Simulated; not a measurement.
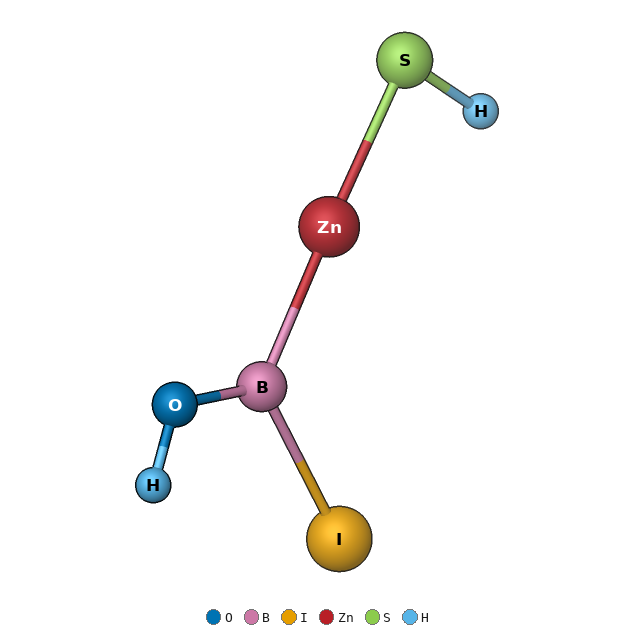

The structure as it stands in the input.

The calculation was set up as follows.

```yaml
crystal:
  periodic: [false, false, false]
  atoms:
    - {symbol: O, position_ang: [-1.272788, 0.969502, -1.514312]}
    - {symbol: B, position_ang: [-0.882231, 0.349693, -0.394666]}
    - {symbol: I, position_ang: [-2.408048, -0.119155, 1.100855]}
    - {symbol: Zn, position_ang: [1.046804, -0.205743, 0.046258]}
    - {symbol: S, position_ang: [3.067314, -0.821185, 0.576949]}
    - {symbol: H, position_ang: [-2.216985, 1.161789, -1.568552]}
    - {symbol: H, position_ang: [2.665944, -1.334910, 1.753479]}
basis:
  gaussian: {orbitals: def2-SVP}
hamiltonian: {xc: {name: r2SCAN}}
md: {timestep: 0.5 fs, n_steps: 30, ensemble: nve, temperature: 700, initial_velocities: maxwell_boltzmann, seed: 74}
```

Command:

```sh
dft run in.yaml --threads 4 --pin off --events-out ev --progress --plain --max-ram 10444MiB
```

Output (its end):

```
mean field -70102.88129131 eV, -2576.2333700162 hartree, gradient 1.8e-5 eV, S^2 0.000000; 1 other end points of the search recorded, 0 dependent functions left out
the calculation of the forces begins
reference -70102.88130434 eV, -2576.2333704948 hartree; 43, 43 occupied and 70, 70 virtual orbitals, 1292 factors
md step    30: t =    15.00 fs  T =   458.9 K  F+E_penalty+E_count = -70102.88129131 eV  E_kin = 0.296611 eV  conserved = -70102.58468054 eV  (30 SCF iters)
Total energy: -70102.88130434 eV, -2576.2333704948 hartree
Atom 0 at    -1.295433     1.020271    -1.409948 Å, force     1.540588    -0.667128    -0.113941 eV/Å
Atom 1 at    -0.871729     0.249423    -0.383641 Å, force    -0.050634     0.719835    -0.161029 eV/Å
Atom 2 at    -2.452169    -0.104333     1.094872 Å, force    -0.039916    -0.333342     0.287607 eV/Å
Atom 3 at     1.088176    -0.253485     0.038238 Å, force    -0.227199    -0.117469     0.297745 eV/Å
Atom 4 at     3.150624    -0.780839     0.554693 Å, force     0.261612     0.103852    -0.631264 eV/Å
Atom 5 at    -2.236973     1.121472    -1.469067 Å, force    -1.089540     0.289593     0.023031 eV/Å
Atom 6 at     3.154259    -1.077737     1.860640 Å, force    -0.394911     0.004660     0.297852 eV/Å
Dipole moment:    -0.385595     0.114612    -0.115953 e Å
```

The run converged.

Run time: the run behind this (7 atoms in its input) took 95 s (wall time) on 4 threads of Arm Neoverse V1. The host was shared, and the program was a development build.
